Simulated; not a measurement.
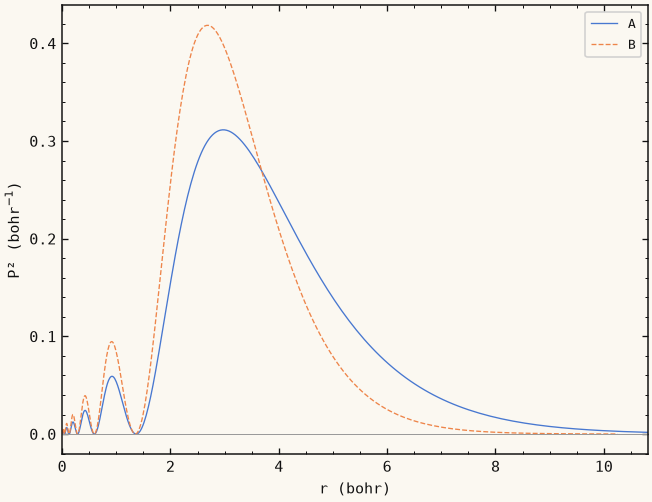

Two charge states of moscovium were computed: Mc in [Rn] 5f14 6d10 7s2 7p3 (7p1/2: 2, 7p3/2: 1); Mc⁺ in [Rn] 5f14 6d9 7s2 7p3 (6d3/2: 4, 6d5/2: 5, 7p1/2: 2, 7p3/2: 1). Method: Dirac Kohn-Sham, PBE, spin-unpolarised, spherical densities, point nucleus; computed with the in-house radial solver.

The plot shows P² of the 7p3/2 orbital in both runs (large components where relativistic).

Q: Assign A and B.

Answer: A is Mc in [Rn] 5f14 6d10 7s2 7p3 (7p1/2: 2, 7p3/2: 1) (⟨r⟩ = 3.86 bohr, eigenvalue −2.54 eV); B is Mc⁺ in [Rn] 5f14 6d9 7s2 7p3 (6d3/2: 4, 6d5/2: 5, 7p1/2: 2, 7p3/2: 1) (⟨r⟩ = 3.17 bohr, eigenvalue −9.72 eV). Fewer electrons screen less, so the orbital shrinks.

Time and hardware: two timed runs behind this took 0.28 s of wall time each, on one thread (processor not recorded).
